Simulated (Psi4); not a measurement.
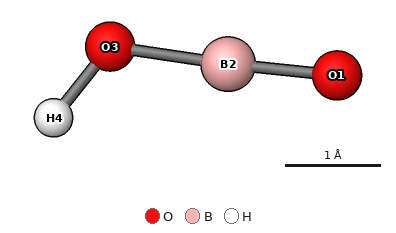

Fig. 1: The input geometry (ball-and-stick view, seen at a tilt; atoms are numbered from 1 in the order of the input).

# Run report: BHO₂, property calculation (part 1 of 2)

The run: property calculation of BHO₂, SMILES O=BO. Method and program: LC-VV10/def2-TZVPD, UKS (Psi4 1.11).

The geometry comes from this level: PBE0-D4/def2-TZVP (4 decimals).

### The program's output
```
=> Loading Basis Set <=

    Name: DEF2-TZVPD
    Role: ORBITAL
    Keyword: BASIS

         ---------------------------------------------------------
                                   SCF
                              UKS Reference
                        1 Threads,   1525 MiB Core
         ---------------------------------------------------------

  ==> Geometry <==

    Molecular point group: c1
    Full point group: C1

    Geometry (in Angstrom), charge = 0, multiplicity = 1:

       Center              X                  Y                   Z               Mass
    ------------   -----------------  -----------------  -----------------  -----------------
         O           -1.555100000000     0.523500000000     0.428500000000    15.994914619570
         B           -0.423900000000     0.132000000000     0.248600000000    11.009305360000
         O            0.816700000000    -0.302000000000     0.108600000000    15.994914619570
         H            1.162300000000    -0.353500000000    -0.785700000000     1.007825032230

  Running in c1 symmetry.

  Rotational constants: A =      8.65839  B =      0.27487  C =      0.26641 [cm^-1]
  Rotational constants: A = 259571.98083  B =   8240.24886  C =   7986.70666 [MHz]
  Nuclear repulsion =   54.005576575383920

  Charge       = 0
  Multiplicity = 1
  Electrons    = 22
  Nalpha       = 11
  Nbeta        = 11

  ==> Algorithm <==

  SCF Algorithm Type is DF.
  DIIS enabled.
  MOM disabled.
  Fractional occupation disabled.
  Guess Type is SAD.
  Energy threshold   = 1.00e-06
  Density threshold  = 1.00e-06
  Integral threshold = 1.00e-12

  ==> Primary Basis <==

  -AO BASIS SET INFORMATION:
    Name                   = DEF2-TZVPD
    Blend                  = DEF2-TZVPD
    Total number of shells = 46
    Number of primitives   = 75
    Number of AO           = 144
    Number of SO           = 126
    Maximum AM             = 3
    Spherical Harmonics    = TRUE

  -Contraction Scheme:
    Atom   Type   All Primitives // Shells:
   ------ ------ --------------------------
       1     O     12s 7p 3d 1f // 6s 4p 3d 1f
       2     B     12s 6p 3d 1f // 6s 3p 3d 1f
       3     O     12s 7p 3d 1f // 6s 4p 3d 1f
       4     H     5s 2p // 3s 2p

  ==> DFT Potential <==

   => LibXC <=

    Version 7.1.2

   => Composite Functional: LC-VV10 <=

    LC-VV10 GGA Exchange-Correlation Functional

    Deriv               =              1
    GGA                 =           TRUE
    Meta                =          FALSE

    Exchange Hybrid     =          FALSE
    MP2 Hybrid          =          FALSE

   => Exchange Functionals <=

    1.0000   HJS screened exchange PBE version [omega = 0.4000]

   => Exact (HF) Exchange <=

    1.0000            HF,LR [omega = 0.4000]

   => Correlation Functionals <=

    1.0000   Perdew, Burke & Ernzerhof

   => LibXC Density Thresholds  <==

    XC_HYB_GGA_XC_LC_VV10:  1.00E-15

   => VV10 Non-Local Parameters <=

    VV10 B              =     6.3000E+00
    VV10 C              =     8.9000E-03

   => XC_HYB_GGA_XC_LC_VV10 Functional <=

    Vydrov and Van Voorhis
    GGA   =           TRUE
    Meta  =          FALSE
    LRC   =           TRUE
    Alpha =   1.000000E+00
    Omega =   4.000000E-01

   => Molecular Quadrature <=

    Radial Scheme          =       TREUTLER
    Pruning Scheme         =           NONE
    Nuclear Scheme         =       TREUTLER

    Blocking Scheme        =         OCTREE
    BS radius alpha        =              1
    Pruning alpha          =              1
    Radial Points          =             75
    Spherical Points       =            302
    Total Points           =          88417
    Total Blocks           =            709
    Max Points             =            253
    Max Functions          =            125
    Weights Tolerance      =       1.00E-15

   => Loading Basis Set <=

    Name: (DEF2-TZVPD AUX)
    Role: JKFIT
    Keyword: DF_BASIS_SCF

  ==> Integral Setup <==

  DFHelper Memory: AOs need 0.091 GiB; user supplied 0.836 GiB.
  SCF_SUBTYPE=INCORE selected. In-core MEM_DF algorithm will be used.
  Using in-core AOs.

  ==> MemDFJK: Density-Fitted J/K Matrices <==

    J tasked:                   Yes
    K tasked:                    No
    wK tasked:                  Yes
    Omega:                4.000E-01
    Memory [MiB]:               856
    Algorithm:                 Core
    Schwarz Cutoff:           1E-12
    Mask sparsity (%):       0.4283
    Fitting Condition:        1E-10

   => Auxiliary Basis Set <=

  -AO BASIS SET INFORMATION:
    Name                   = (DEF2-TZVPD AUX)
    Blend                  = DEF2-UNIVERSAL-JKFIT
    Total number of shells = 81
    Number of primitives   = 107
    Number of AO           = 295
    Number of SO           = 247
    Maximum AM             = 4
    Spherical Harmonics    = TRUE

  -Contraction Scheme:
    Atom   Type   All Primitives // Shells:
   ------ ------ --------------------------
       1     O     14s 10p 6d 2f 1g // 10s 8p 4d 2f 1g
       2     B     14s 10p 6d 2f 1g // 10s 8p 5d 1f 1g
       3     O     14s 10p 6d 2f 1g // 10s 8p 4d 2f 1g
       4     H     4s 2p 2d // 2s 2p 2d

  Cached 100.0% of DFT collocation blocks in 0.281 [GiB].

  Minimum eigenvalue in the overlap matrix is 1.8015825949E-05.
  Reciprocal condition number of the overlap matrix is 2.2216988359E-06.
    Using symmetric orthogonalization.

  ==> Pre-Iterations <==

  SCF Guess: Superposition of Atomic Densities via on-the-fly atomic UHF (no occupation information).

   -------------------------
    Irrep   Nso     Nmo
   -------------------------
     A        126     126
   -------------------------
    Total     126     126
   -------------------------

  ==> Iterations <==

                           Total Energy        Delta E     RMS |[F,P]|

   @DF-UKS iter SAD:  -174.82963793870809   -1.74830e+02   0.00000e+00
   @DF-UKS iter   1:  -175.58735358119520   -7.57716e-01   6.89765e-03 DIIS/ADIIS
   @DF-UKS iter   2:  -175.46341956559573    1.23934e-01   8.41164e-03 DIIS/ADIIS
   @DF-UKS iter   3:  -175.83733126266895   -3.73912e-01   9.25145e-04 DIIS/ADIIS
   @DF-UKS iter   4:  -175.84161269201195   -4.28143e-03   3.28778e-04 DIIS/ADIIS
   @DF-UKS iter   5:  -175.84215251142217   -5.39819e-04   5.01492e-05 DIIS
   @DF-UKS iter   6:  -175.84217252332863   -2.00119e-05   1.13772e-05 DIIS
   @DF-UKS iter   7:  -175.84217413647869   -1.61315e-06   2.09330e-06 DIIS
   @DF-UKS iter   8:  -175.84217423690615   -1.00427e-07   4.61545e-07 DIIS
  Energy and wave function converged.

  ==> Post-Iterations <==

   Electrons on quadrature grid:
      Nalpha   =   10.9999997559 ; deviation = -2.441e-07
      Nbeta    =   10.9999997559 ; deviation = -2.441e-07
      Ntotal   =   21.9999995117 ; deviation = -4.883e-07

   @Spin Contamination Metric:   6.039613254E-14
   @S^2 Expected:                0.000000000E+00
   @S^2 Observed:                6.039613254E-14
   @S   Expected:                0.000000000E+00
   @S   Observed:                0.000000000E+00

    Orbital Energies [Eh]
    ---------------------

    Alpha Occupied:

       1A    -19.044166     2A    -18.948087     3A     -6.785656
       4A     -1.224384     5A     -1.103940     6A     -0.751940
       7A     -0.592825     8A     -0.564307     9A     -0.531511
      10A     -0.463444    11A     -0.451169

    Alpha Virtual:

      12A      0.022703    13A      0.077809    14A      0.089923
      15A      0.100306    16A      0.124668    17A      0.130532
      18A      0.137560    19A      0.141022    20A      0.148783
      21A      0.172698    22A      0.173519    23A      0.177250
      24A      0.218113    25A      0.271423    26A      0.289130
      27A      0.297302    28A      0.308839    29A      0.311301
      30A      0.320506    31A      0.331233    32A      0.341459
      33A      0.344393    34A      0.365551    35A      0.399688
      36A      0.438657    37A      0.504601    38A      0.520899
      39A      0.530255    40A      0.547735    41A      0.581960
      42A      0.592469    43A      0.604931    44A      0.634357
      45A      0.650775    46A      0.693740    47A      0.728146
      48A      0.773023    49A      0.811244    50A      0.833107
      51A      0.844287    52A      0.853388    53A      0.892740
      54A      0.910487    55A      0.982075    56A      1.010195
      57A      1.059263    58A      1.086552    59A      1.119489
      60A      1.142598    61A      1.230691    62A      1.268533
      63A      1.320149    64A      1.493235    65A      1.592256
      66A      1.635158    67A      1.684980    68A      1.730005
      69A      1.792626    70A      1.803931    71A      1.823472
      72A      1.869971    73A      1.901817    74A      1.993628
      75A      2.042485    76A      2.093109    77A      2.125758
      78A      2.184960    79A      2.196569    80A      2.276342
      81A      2.317773    82A      2.361187    83A      2.450178
      84A      2.525327    85A      2.578357    86A      2.656227
      87A      2.758974    88A      2.777398    89A      2.838690
      90A      3.016883    91A      3.161744    92A      3.209607
      93A      3.320359    94A      3.397724    95A      3.528995
      96A      3.617284    97A      3.952165    98A      4.207729
      99A      4.521461   100A      5.217368   101A      5.268224
     102A      5.272743   103A      5.291903   104A      5.438967
     105A      5.583691   106A      5.676531   107A      5.792368
     108A      5.800305   109A      5.882464   110A      5.998739
     111A      6.025973   112A      6.317128   113A      6.493790
     114A      6.567745   115A      6.616146   116A      6.632839
     117A      6.721485   118A      6.756605   119A      6.939072
     120A      6.995887   121A      7.167389   122A      7.224929
     123A      7.398696   124A     16.867956   125A     43.851197
     126A     44.006853

    Beta Occupied:

       1A    -19.044166     2A    -18.948087     3A     -6.785656
       4A     -1.224384     5A     -1.103940     6A     -0.751940
       7A     -0.592825     8A     -0.564307     9A     -0.531511
      10A     -0.463444    11A     -0.451169

    Beta Virtual:
```

Cost: the Psi4 run behind this (4 atoms in its input) took 45 s of wall time on one thread of Intel Xeon Platinum 8175M (Skylake/Cascade Lake). The host was shared with other jobs, which can slow a run.
